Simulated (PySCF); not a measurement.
# Eu(CN)3: forces at shaken geometries

Aim: move all atoms of relaxed Eu(CN)3 at random and read energies and forces. It is a constructed species; whether it can be made isn't addressed.

The runs use PySCF 2.14.0; PBE, Eu lcecp-1-SVP with ECP52, C def2-SVP, N def2-SVP; scalar-relativistic core potentials, no spin–orbit coupling.

3 further runs of the same task are left out: 2 for a known fault of the program, 1 that didn't finish.

**1. The system as given**

7 atoms, charge 0, spin multiplicity 1.

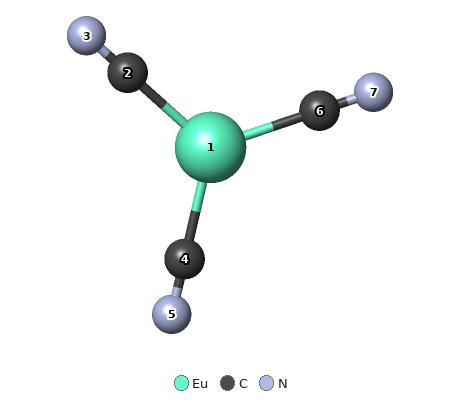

The geometry (europium green, carbon dark grey, nitrogen light blue); atoms are numbered from 1 in the order of the file.

Coordinates:

```mol
C3EuN3
  3D, bonds by distance, orders not assigned

  7  6  0  0  0  0  0  0  0  0999 V2000
   -0.0000    0.0000   -0.0000 Eu  0  0
    2.3829   -0.0000   -0.0000 C   0  0
    3.5638   -0.0000   -0.0000 N   0  0
   -1.1914    2.0636    0.0000 C   0  0
   -1.7819    3.0864    0.0000 N   0  0
   -1.1914   -2.0636    0.0000 C   0  0
   -1.7819   -3.0863    0.0000 N   0  0
  1  2  8  0
  1  4  8  0
  1  6  8  0
  2  3  8  0
  4  5  8  0
  6  7  8  0
M  END
```

Formal oxidation states: Eu +3. Each metal's 6 4f electrons lie in its core potential, so multiplicities, spins and levels count the valence alone. An earlier session relaxed this geometry at PBE, Eu lcecp-1-SVP with ECP52, C def2-SVP, N def2-SVP (singlet, point group D3h).

Its energy there is -313.340753 Eh.

**2. Atoms moved at random, σ = 0.03 Å**

The input, run.py (the lines that set the calculation):

```python
mol = gto.M(atom='''
Eu     0.01948    -0.03283     0.01397
C      2.40020    -0.00353    -0.00731
N      3.56298    -0.02620    -0.03758
C     -1.24342     2.09177     0.03130
N     -1.78732     3.09354     0.00561
C     -1.18026    -2.03405    -0.00420
N     -1.77166    -3.08870    -0.00179''',
    basis={'Eu': 'lcecp-1-SVP', 'C': 'def2-SVP', 'N': 'def2-SVP'},
    ecp={'Eu': 'lcecp-1-SVP'},
    charge=0, spin=0)
mf = dft.RKS(mol, xc='PBE')
mf.grids.atom_grid = (50, 194)  # f atoms: unpruned, at least (60, 302)
mf = mf.density_fit()  # fitting sets: Eu AutoAux, C def2-universal-JKFIT, N def2-universal-JKFIT
mf.conv_tol = 1e-08; mf.max_cycle = 55
mf.kernel(dm0)  # dm0: the density of the relaxed state
```

Command:

```bash
OMP_NUM_THREADS=2 python run.py
```

Output:

```text
init E= -313.348862009703
  HOMO = -0.279351474577694  LUMO = -0.158942354756534  gap/eV = 3.27650
cycle= 1 E= -313.332208749975  delta_E= 0.0167  |g|= 0.0514  |ddm|= 0.234
  HOMO = -0.293308699997528  LUMO = -0.164530985259572  gap/eV = 3.50422
cycle= 2 E= -313.3293434423  delta_E= 0.00287  |g|= 0.114  |ddm|= 0.166
  HOMO = -0.29017743199371  LUMO = -0.164218180668556  gap/eV = 3.42753
cycle= 3 E= -313.332497775097  delta_E= -0.00315  |g|= 0.0528  |ddm|= 0.109
  HOMO = -0.28865283701846  LUMO = -0.164811003863051  gap/eV = 3.36991
cycle= 4 E= -313.333136277934  delta_E= -0.000639  |g|= 0.00855  |ddm|= 0.0419
  HOMO = -0.289020719521757  LUMO = -0.164376412136476  gap/eV = 3.39174
cycle= 5 E= -313.333139233858  delta_E= -2.96e-06  |g|= 0.008  |ddm|= 0.0104
  HOMO = -0.288986793251771  LUMO = -0.16452581118095  gap/eV = 3.38676
cycle= 6 E= -313.33315424045  delta_E= -1.5e-05  |g|= 0.000585  |ddm|= 0.00544
  HOMO = -0.288939642159496  LUMO = -0.164524622095837  gap/eV = 3.38551
cycle= 7 E= -313.333154297018  delta_E= -5.66e-08  |g|= 0.000448  |ddm|= 0.000931
  HOMO = -0.288953665886113  LUMO = -0.164526575822263  gap/eV = 3.38583
cycle= 8 E= -313.333154340559  delta_E= -4.35e-08  |g|= 0.000115  |ddm|= 0.00035
  HOMO = -0.288944407210182  LUMO = -0.164529285228775  gap/eV = 3.38551
cycle= 9 E= -313.333154343737  delta_E= -3.18e-09  |g|= 2.12e-05  |ddm|= 0.000122
  HOMO = -0.288948898441116  LUMO = -0.164523934470402  gap/eV = 3.38578
Extra cycle  E= -313.333154343097  delta_E= 6.41e-10  |g|= 5.18e-05  |ddm|= 7.91e-05
converged SCF energy = -313.333154343097
```

Wall time 6.1 s (2 threads of Arm Neoverse V1, shared host).

Result: E = -313.333154 Eh (+0.207 eV from the relaxed state), HOMO -7.86 eV, LUMO -4.48 eV, Mulliken charge on Eu1 +1.23 e, largest force component 5.067 eV/Å. 

| atom | Fx | Fy | Fz (eV/Å) |
| --- | --- | --- | --- |
| Eu1 | -0.236 | 1.170 | 0.016 |
| C2 | -1.994 | -0.042 | 0.045 |
| N3 | 2.023 | -0.020 | -0.049 |
| C4 | 2.825 | -5.067 | 0.094 |
| N5 | -2.423 | 4.424 | -0.104 |
| C6 | -1.538 | -2.900 | 0.003 |
| N7 | 1.342 | 2.435 | -0.007 |

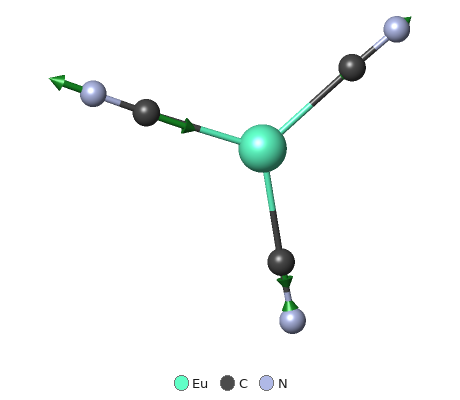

Forces as arrows, the longest for the largest force.

**3. Atoms moved at random, σ = 0.15 Å**

The input, run.py (the lines that set the calculation):

```python
mol = gto.M(atom='''
Eu     0.00969     0.08806    -0.06116
C      2.26400    -0.11456    -0.05327
N      3.46395     0.06844     0.11422
C     -1.14749     2.02059    -0.00878
N     -1.91673     2.93684    -0.01913
C     -1.08455    -1.95604    -0.05882
N     -1.58886    -3.04333     0.08694''',
    basis={'Eu': 'lcecp-1-SVP', 'C': 'def2-SVP', 'N': 'def2-SVP'},
    ecp={'Eu': 'lcecp-1-SVP'},
    charge=0, spin=0)
mf = dft.RKS(mol, xc='PBE')
mf.grids.atom_grid = (50, 194)  # f atoms: unpruned, at least (60, 302)
mf = mf.density_fit()  # fitting sets: Eu AutoAux, C def2-universal-JKFIT, N def2-universal-JKFIT
mf.conv_tol = 1e-08; mf.max_cycle = 55
mf.kernel(dm0)  # dm0: the density of the relaxed state
```

Command:

```bash
OMP_NUM_THREADS=2 python run.py
```

Output:

```text
init E= -313.205282296911
  HOMO = -0.346532861934516  LUMO = -0.205633139819011  gap/eV = 3.83408
cycle= 1 E= -313.318154216739  delta_E= -0.113  |g|= 0.161  |ddm|= 0.782
  HOMO = -0.26725055141434  LUMO = -0.151022421035873  gap/eV = 3.16273
cycle= 2 E= -313.306021869873  delta_E= 0.0121  |g|= 0.259  |ddm|= 0.402
  HOMO = -0.289024257369339  LUMO = -0.145517317923861  gap/eV = 3.90502
cycle= 3 E= -313.316970050909  delta_E= -0.0109  |g|= 0.191  |ddm|= 0.318
  HOMO = -0.29217953642599  LUMO = -0.149352659487559  gap/eV = 3.88652
cycle= 4 E= -313.325476322793  delta_E= -0.00851  |g|= 0.0308  |ddm|= 0.134
  HOMO = -0.293464251683972  LUMO = -0.151285662950385  gap/eV = 3.86888
cycle= 5 E= -313.325632576512  delta_E= -0.000156  |g|= 0.02  |ddm|= 0.038
  HOMO = -0.293326598776559  LUMO = -0.152119076891115  gap/eV = 3.84245
cycle= 6 E= -313.325726025464  delta_E= -9.34e-05  |g|= 0.00401  |ddm|= 0.0166
  HOMO = -0.293227007315109  LUMO = -0.151916745796811  gap/eV = 3.84525
cycle= 7 E= -313.325729924958  delta_E= -3.9e-06  |g|= 0.00127  |ddm|= 0.00393
  HOMO = -0.293223280559801  LUMO = -0.15191336149324  gap/eV = 3.84524
cycle= 8 E= -313.325730127994  delta_E= -2.03e-07  |g|= 0.000951  |ddm|= 0.00141
  HOMO = -0.293248454839524  LUMO = -0.151902937326929  gap/eV = 3.84621
cycle= 9 E= -313.325730331369  delta_E= -2.03e-07  |g|= 0.000162  |ddm|= 0.000721
  HOMO = -0.293250251850868  LUMO = -0.151910659987043  gap/eV = 3.84605
cycle= 10 E= -313.325730339513  delta_E= -8.14e-09  |g|= 2.35e-05  |ddm|= 0.000205
  HOMO = -0.293250968000869  LUMO = -0.151906967620082  gap/eV = 3.84617
Extra cycle  E= -313.325730337778  delta_E= 1.73e-09  |g|= 8.75e-05  |ddm|= 8.31e-05
converged SCF energy = -313.325730337778
```

Wall time 6.5 s (2 threads of Arm Neoverse V1, shared host).

It gives: E = -313.325730 Eh (+0.409 eV from the relaxed state), HOMO -7.98 eV, LUMO -4.13 eV, Mulliken charge on Eu1 +1.10 e, largest force component 5.565 eV/Å. 

| atom | Fx | Fy | Fz (eV/Å) |
| --- | --- | --- | --- |
| Eu1 | -0.220 | -1.107 | -0.061 |
| C2 | 5.565 | 0.801 | 0.581 |
| N3 | -3.998 | -0.691 | -0.569 |
| C4 | -1.866 | 2.772 | 0.022 |
| N5 | 0.992 | -1.167 | 0.015 |
| C6 | -1.576 | -2.958 | 0.347 |
| N7 | 1.102 | 2.349 | -0.336 |

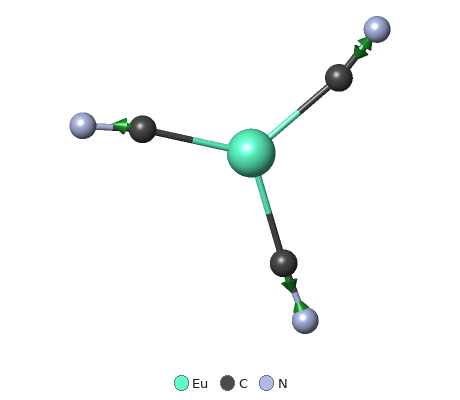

Forces as arrows, the longest for the largest force.

**4. Atoms moved at random, σ = 0.06 Å**

The input, run.py (the lines that set the calculation):

```python
mol = gto.M(atom='''
Eu     0.04489    -0.02552    -0.01488
C      2.24472     0.04003     0.08521
N      3.62144    -0.02349     0.08457
C     -1.24126     2.04442    -0.06819
N     -1.71423     3.11867    -0.01691
C     -1.18498    -1.99915    -0.03249
N     -1.77058    -3.15494    -0.03731''',
    basis={'Eu': 'lcecp-1-SVP', 'C': 'def2-SVP', 'N': 'def2-SVP'},
    ecp={'Eu': 'lcecp-1-SVP'},
    charge=0, spin=0)
mf = dft.RKS(mol, xc='PBE')
mf.grids.atom_grid = (50, 194)  # f atoms: unpruned, at least (60, 302)
mf = mf.density_fit()  # fitting sets: Eu AutoAux, C def2-universal-JKFIT, N def2-universal-JKFIT
mf.conv_tol = 1e-08; mf.max_cycle = 55
mf.kernel(dm0)  # dm0: the density of the relaxed state
```

Command:

```bash
OMP_NUM_THREADS=2 python run.py
```

Output:

```text
init E= -313.033956218545
  HOMO = -0.358867211423121  LUMO = -0.2865500084723  gap/eV = 1.96785
cycle= 1 E= -313.234176666639  delta_E= -0.2  |g|= 0.275  |ddm|= 0.745
  HOMO = -0.23735198387333  LUMO = -0.15562006979451  gap/eV = 2.22404
cycle= 2 E= -313.102720452091  delta_E= 0.131  |g|= 0.716  |ddm|= 0.898
  HOMO = -0.279306130257125  LUMO = -0.154616728456229  gap/eV = 3.39297
cycle= 3 E= -313.186138564925  delta_E= -0.0834  |g|= 0.544  |ddm|= 0.803
  HOMO = -0.278388921710877  LUMO = -0.163805091579732  gap/eV = 3.11798
cycle= 4 E= -313.257231722761  delta_E= -0.0711  |g|= 0.0956  |ddm|= 0.351
  HOMO = -0.285730852686148  LUMO = -0.166421641164412  gap/eV = 3.24657
cycle= 5 E= -313.25782446321  delta_E= -0.000593  |g|= 0.0792  |ddm|= 0.107
  HOMO = -0.285480784504065  LUMO = -0.168149493403958  gap/eV = 3.19275
cycle= 6 E= -313.259337803592  delta_E= -0.00151  |g|= 0.0129  |ddm|= 0.0708
  HOMO = -0.285774675658554  LUMO = -0.167420796133826  gap/eV = 3.22057
cycle= 7 E= -313.259344919882  delta_E= -7.12e-06  |g|= 0.0139  |ddm|= 0.0206
  HOMO = -0.285609909016333  LUMO = -0.167520116497428  gap/eV = 3.21339
cycle= 8 E= -313.259387740962  delta_E= -4.28e-05  |g|= 0.00355  |ddm|= 0.01
  HOMO = -0.285292615843384  LUMO = -0.167510442907962  gap/eV = 3.20502
cycle= 9 E= -313.259391041382  delta_E= -3.3e-06  |g|= 0.000718  |ddm|= 0.00346
  HOMO = -0.285352356600801  LUMO = -0.167529585646145  gap/eV = 3.20612
cycle= 10 E= -313.259391197673  delta_E= -1.56e-07  |g|= 9.48e-05  |ddm|= 0.000694
  HOMO = -0.285348391412666  LUMO = -0.167529642327582  gap/eV = 3.20601
cycle= 11 E= -313.259391200051  delta_E= -2.38e-09  |g|= 1.3e-05  |ddm|= 9.23e-05
  HOMO = -0.28534884122807  LUMO = -0.167526812923445  gap/eV = 3.20610
Extra cycle  E= -313.259391199703  delta_E= 3.48e-10  |g|= 3.84e-05  |ddm|= 5.04e-05
converged SCF energy = -313.259391199703
```

Wall time 6.8 s (2 threads of Arm Neoverse V1, shared host).

It gives: E = -313.259391 Eh (+2.214 eV from the relaxed state), HOMO -7.76 eV, LUMO -4.56 eV, Mulliken charge on Eu1 +1.13 e, largest force component 13.842 eV/Å. 

| atom | Fx | Fy | Fz (eV/Å) |
| --- | --- | --- | --- |
| Eu1 | -2.574 | 0.998 | -0.146 |
| C2 | 13.842 | -0.569 | 0.113 |
| N3 | -11.394 | 0.545 | 0.003 |
| C4 | 0.647 | -0.891 | 0.012 |
| N5 | -0.326 | 0.587 | 0.010 |
| C6 | -4.052 | -8.377 | -0.023 |
| N7 | 3.857 | 7.707 | 0.029 |

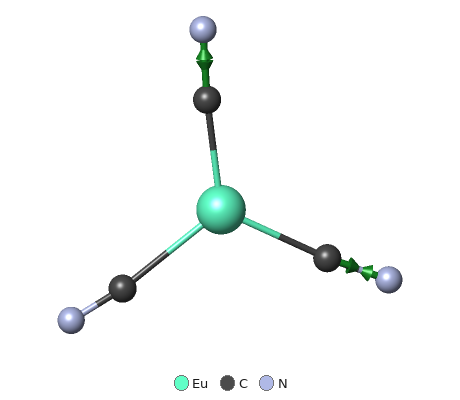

Forces as arrows, the longest for the largest force.

**5. Results**

| σ (Å) | energy rise (eV) | harmonic estimate −½ F·u (eV) | largest force component (eV/Å) |
| --- | --- | --- | --- |
| 0.03 | 0.207 | 0.207 | 5.07 |
| 0.15 | 0.409 | 0.488 | 5.56 |
| 0.06 | 2.214 | 1.902 | 13.84 |

Every displacement raises the energy. For a harmonic well the rise equals −½ F·u; the two differ by at most 19 % here (a move with σ = 0.15 Å), from anharmonicity, the grid and the small forces left at the relaxed point. The bases are small and lack diffuse functions. Spin–orbit coupling is left out.
